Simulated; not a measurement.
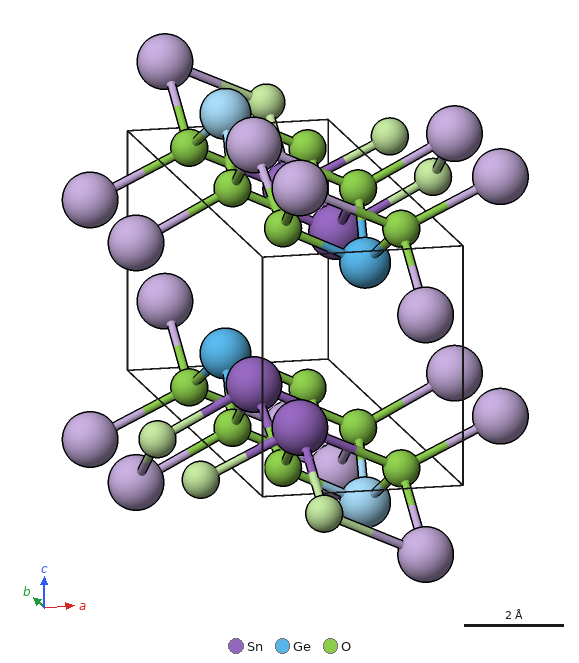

A ball-and-stick rendering, viewed slightly off an axis. The edges of the conventional unit cell are marked. Every bond is drawn to its end, so some atoms lie outside the box, in fainter colours.

Sn2GeO3, space group P2_1/m (No. 11), a = 4.248 Å, b = 10.252 Å, c = 5.063 Å, α = 90.00°, β = 90.93°, γ = 90.00°. The structure comes from a structure type filled with these elements by a generator (whether the compound takes this form wasn't checked). Earlier steps of the study, as a rule a relaxation of our own, may have changed the cell and positions, so they can lie some per cent off the listed ones. It was the input of a calculation with the program.

This one geometry was computed with an electronic-structure code (DFT, plane waves, PAW) at three levels of theory: r2SCAN, LDA and PBE.

**Which level gives the highest pressure at this volume, and what does that say about its equilibrium volume?**

Highest: PBE (0.0 GPa), which points to the largest equilibrium volume. Lowest, with the smallest volume: LDA (-6.3 GPa). Levels within 0.5 GPa of each other can't be told apart.

**How does the band gap change with the level of theory?**

LDA: a gap of 0.89 eV, indirect; PBE: a gap of 0.91 eV, indirect; r2SCAN: a gap of 1.17 eV, indirect.

**Collect the results in a table.**

| level | cutoff (eV) | k-mesh of the run's cell | gap (eV) | pressure (GPa) |
| --- | --- | --- | --- | --- |
| r2SCAN | 500 | 6×4×6 | 1.17 | -3.9 |
| LDA | 420 | 6×4×6 | 0.89 | -6.3 |
| PBE | 420 | 6×4×6 | 0.91 | 0.0 |

Gaps are taken on the k-mesh, the band path or extra points of each run.

Wall times with 12 atoms in the input: PBE single point, 5 min; LDA single point, 5.4 min; r2SCAN single point, 9.4 min. They ran on one thread of Arm Neoverse V2. Launch command: `dft run input.yaml --threads 1 --pin off --max-ram 2560MiB --backend cpu --events-out ev --progress --plain --runs-dir out`. This isn't a like-for-like benchmark. The hosts were shared, so the times are rough. The program was a development build.
